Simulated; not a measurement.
Geometry relaxation of CoHO (charge +1)

- system: CoHO, charge +1, multiplicity 2, SMILES [OH][Co+]
- method: UKS PBE0-D4/def2-TZVPP

Figures and captions count atoms from 1; the log counts them from 0 in places.

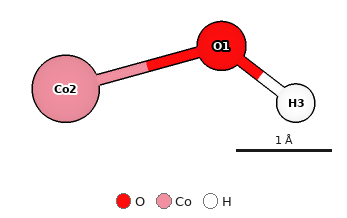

*The input geometry (ball-and-stick view, seen on its broad side; atoms are numbered from 1 in the order of the input). Sticks mark near contacts.*

Bond lengths as drawn: Co–O 1.72 Å and H–O 0.99 Å.

## The input
```yaml
crystal:
  periodic: [false, false, false]
  atoms:
    - { symbol: O, position_ang: [0.00495105, 0.36026463, -0.28209613] }
    - { symbol: Co, position_ang: [-0.00193329, -0.14067613, 1.36370066] }
    - { symbol: H, position_ang: [-0.00301777, -0.2195885, -1.08159453] }
magnetization:
  spin_polarized: true
  initial_magnetization: 1
total_charge: 1
basis:
  gaussian: { orbitals: def2-TZVPP }
hamiltonian:
  xc: pbe0
  dispersion: d4
relax:
  f_tol: 0.002
  max_steps: 150
```

Run on 2 threads of Intel Xeon @ 2.70GHz, 189 GiB of memory available, shared host.

Run as:
```bash
dft run input.yaml --threads 2 --pin off --max-ram 5120MiB --backend cpu --events-out ev --progress --plain --runs-dir out
```

## The program's output
```
The last accepted step is kept in [file] (removed where the run ends without a failure and the disk answers)
Engine: dft, x86_64-unknown-linux-gnu
Functional definition: PBE0
  parameter a = 0.25
  parameter kappa = 0.804
  parameter beta = 0.06672455060314922
  exchange = (1 - a)*pbe_x(kappa = kappa, mu = beta*pi^2/3) + a*exact_x
  correlation = pbe_c(beta = beta)
781 factors; their error is unknown
mean field evaluation 1: about -39651.5863 eV, gradient 1.0e2 eV
mean field evaluation 2: about -39215.8726 eV, gradient 3.0e2 eV
mean field evaluation 4: about -39566.1132 eV, gradient 1.9e2 eV
mean field evaluation 8: about -39673.4810 eV, gradient 4.0e0 eV
mean field evaluation 16: about -39673.7141 eV, gradient 6.6e-5 eV
mean field evaluation 32: about -39600.7504 eV, gradient 5.5e1 eV
mean field evaluation 64: about -39673.4076 eV, gradient 2.6e-2 eV
mean field evaluation 96: about -39672.7639 eV, gradient 3.3e0 eV
mean field evaluation 128: about -39672.0620 eV, gradient 1.8e0 eV
mean field evaluation 160: about -39673.3116 eV, gradient 2.0e0 eV
mean field evaluation 192: about -39673.5235 eV, gradient 4.0e-3 eV
mean field evaluation 224: about -39673.7118 eV, gradient 1.6e0 eV
mean field -39673.76091866 eV, -1457.9838219196 hartree, gradient 3.1e-9 eV, S^2 1.757867; 16 other end points of the search recorded, 0 dependent functions left out
the calculation of the forces begins
reference -39673.76094139 eV, -1457.9838227550 hartree; 18, 17 occupied and 91, 92 virtual orbitals, 781 factors
relax step   1: F+E_penalty+E_count = -39673.78471708 eV  Δ(F+E_penalty+E_count) = +0.000e0 eV  max|allowed force component| = 1.061e0 eV/Å  Δτ_max = 0.0000 Å  (1321 SCF iters, accepted)
these checks for a lower state are left out or cut short: starts, cluster_reference, orbital_swaps, neighbouring_geometries, increment
781 factors; their error is unknown
mean field evaluation 256: about -39673.7709 eV, gradient 1.7e-5 eV
mean field -39673.77093426 eV, -1457.9841899863 hartree, gradient 4.6e-6 eV, S^2 1.758093; 1 other end points of the search recorded, 0 dependent functions left out
the calculation of the forces begins
reference -39673.77095697 eV, -1457.9841908207 hartree; 18, 17 occupied and 91, 92 virtual orbitals, 781 factors
relax step   2: F+E_penalty+E_count = -39673.79476922 eV  Δ(F+E_penalty+E_count) = -1.005e-2 eV  max|allowed force component| = 4.030e-1 eV/Å  Δτ_max = 0.0087 Å  (193 SCF iters, accepted)
these checks for a lower state are left out or cut short: starts, cluster_reference, orbital_swaps, neighbouring_geometries, increment
781 factors; their error is unknown
mean field evaluation 288: about -39673.5740 eV, gradient 1.8e-3 eV
mean field -39673.77259299 eV, -1457.9842509434 hartree, gradient 6.0e-6 eV, S^2 1.758440; 1 other end points of the search recorded, 0 dependent functions left out
the calculation of the forces begins
reference -39673.77261568 eV, -1457.9842517772 hartree; 18, 17 occupied and 91, 92 virtual orbitals, 781 factors
relax step   3: F+E_penalty+E_count = -39673.79646218 eV  Δ(F+E_penalty+E_count) = -1.693e-3 eV  max|allowed force component| = 7.609e-2 eV/Å  Δτ_max = 0.0052 Å  (198 SCF iters, accepted)
these checks for a lower state are left out or cut short: starts, cluster_reference, orbital_swaps, neighbouring_geometries, increment
781 factors; their error is unknown
mean field -39673.77277766 eV, -1457.9842577298 hartree, gradient 7.7e-6 eV, S^2 1.758600; 1 other end points of the search recorded, 0 dependent functions left out
the calculation of the forces begins
reference -39673.77280034 eV, -1457.9842585635 hartree; 18, 17 occupied and 91, 92 virtual orbitals, 781 factors
relax step   4: F+E_penalty+E_count = -39673.79665577 eV  Δ(F+E_penalty+E_count) = -1.936e-4 eV  max|allowed force component| = 4.739e-2 eV/Å  Δτ_max = 0.0023 Å  (215 SCF iters, accepted)
these checks for a lower state are left out or cut short: starts, cluster_reference, orbital_swaps, neighbouring_geometries, increment
781 factors; their error is unknown
mean field evaluation 320: about -39673.6314 eV, gradient 4.7e-3 eV
mean field -39673.77300473 eV, -1457.9842660748 hartree, gradient 9.4e-6 eV, S^2 1.758861; 1 other end points of the search recorded, 0 dependent functions left out
the calculation of the forces begins
reference -39673.77302741 eV, -1457.9842669079 hartree; 18, 17 occupied and 91, 92 virtual orbitals, 781 factors
relax step   5: F+E_penalty+E_count = -39673.79688518 eV  Δ(F+E_penalty+E_count) = -2.294e-4 eV  max|allowed force component| = 1.528e-3 eV/Å  Δτ_max = 0.0064 Å  (190 SCF iters, accepted)
781 factors; their error is unknown
mean field evaluation 352: about -39609.7057 eV, gradient 5.8e1 eV
mean field evaluation 384: about -39673.4098 eV, gradient 3.2e-2 eV
mean field evaluation 416: about -39673.4950 eV, gradient 4.6e-1 eV
mean field evaluation 448: about -39673.7066 eV, gradient 8.5e-2 eV
mean field evaluation 480: about -39672.9785 eV, gradient 6.2e-1 eV
mean field evaluation 512: about -39673.5521 eV, gradient 8.9e-1 eV
mean field evaluation 544: about -39673.7124 eV, gradient 4.6e-2 eV
```

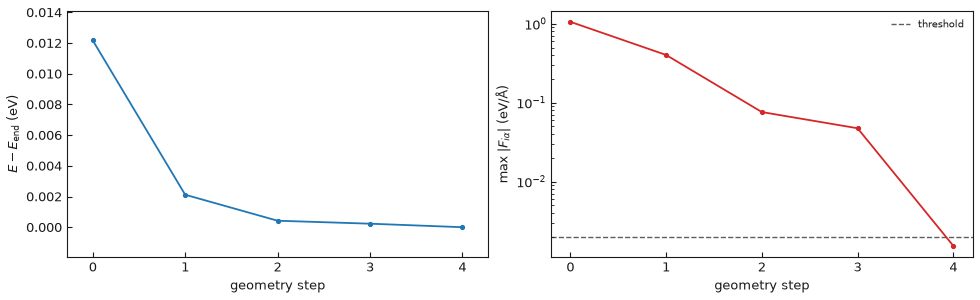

*Progress of the relaxation, step by step (the first geometry is step 0 here and step 1 in the log).*

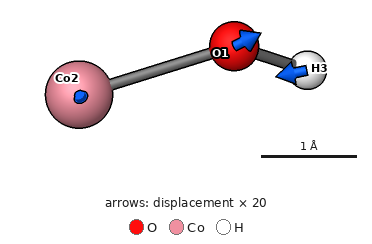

*The starting structure with the displacements as blue arrows, magnified 20 times (ball-and-stick view, seen at a tilt). The two geometries are laid on each other by the best rigid fit.*

The largest moves after the best rigid fit, 0.018 Å, are those of O1 and H3. Largest moves by element: H 0.018 Å, O 0.017 Å, Co 0.007 Å. Among the contacts that change: O1–H3 0.988 → 0.969 Å, O1–Co2 1.720 → 1.736 Å. Among the angles that change: Co2–O1–H3 127.1° → 125.1°. Over 4 geometry steps the energy falls by 0.012 eV. The largest force component goes from 1.1 to 0.0015 eV/Å. (Atoms are counted from 1 in the order of the input.)

```
mean field -39673.77300473 eV, -1457.9842660748 hartree, gradient 9.4e-6 eV, S^2 1.758861; 18 other end points of the search recorded, 0 dependent functions left out
the calculation of the forces begins
reference -39673.77302741 eV, -1457.9842669079 hartree; 18, 17 occupied and 91, 92 virtual orbitals, 781 factors
Total energy: -39673.79690785 eV, -1457.9851444981 hartree
Atom 0 at     0.005072     0.369032    -0.296815 Å, force     0.000003     0.000192     0.000948 eV/Å
Atom 1 at    -0.002021    -0.147047     1.361000 Å, force     0.000002     0.000123    -0.001528 eV/Å
Atom 2 at    -0.003051    -0.221985    -1.064175 Å, force    -0.000004    -0.000315     0.000580 eV/Å
Dipole moment:    -0.005582    -0.406200     0.441141 e Å
```

## Trajectory as extended XYZ (Å, eV, eV/Å), 5 frames, from step=1 to step=5
```
3
Properties=species:S:1:pos:R:3:forces:R:3 step=1 energy=-39673.78472
O     0.0050    0.3603   -0.2821   -0.0052  -0.3777  -1.0610
Co   -0.0019   -0.1407    1.3637   -0.0016  -0.1185   0.2987
H    -0.0030   -0.2196   -1.0816    0.0068   0.4962   0.7624
3
Properties=species:S:1:pos:R:3:forces:R:3 step=2 energy=-39673.79477
O     0.0049    0.3593   -0.2891   -0.0006  -0.0405  -0.4030
Co   -0.0020   -0.1421    1.3624   -0.0011  -0.0767   0.1825
H    -0.0030   -0.2172   -1.0732    0.0016   0.1172   0.2205
3
Properties=species:S:1:pos:R:3:forces:R:3 step=3 energy=-39673.79646
O     0.0050    0.3609   -0.2941    0.0010   0.0761  -0.0229
Co   -0.0020   -0.1437    1.3641   -0.0004  -0.0286   0.0354
H    -0.0030   -0.2172   -1.0700   -0.0007  -0.0475  -0.0125
3
Properties=species:S:1:pos:R:3:forces:R:3 step=4 energy=-39673.79666
O     0.0050    0.3628   -0.2952    0.0007   0.0474   0.0112
Co   -0.0020   -0.1446    1.3645   -0.0002  -0.0126  -0.0078
H    -0.0030   -0.2183   -1.0693   -0.0005  -0.0348  -0.0034
3
Properties=species:S:1:pos:R:3:forces:R:3 step=5 energy=-39673.79689
O     0.0051    0.3690   -0.2968    0.0000   0.0002   0.0009
Co   -0.0020   -0.1470    1.3610    0.0000   0.0001  -0.0015
H    -0.0031   -0.2220   -1.0642    0.0000  -0.0003   0.0006
```

## Key numbers

| quantity | value |
| --- | --- |
| outcome | converged |
| total energy | −39673.7969 eV |
| mean-field energy | −39673.7730 eV |
| ⟨S²⟩ | 1.759 |
| SCF solution under orbital rotations | stable |
| largest force (length of the vector) at the end | 0.002 eV/Å |
| wall time | 2.2 min (CPU time 4.1 min) |
| peak memory | 0.32 GiB |

## Notes

⟨S²⟩ is 1.76 against 0.75 for a pure state: the solution is spin-contaminated.
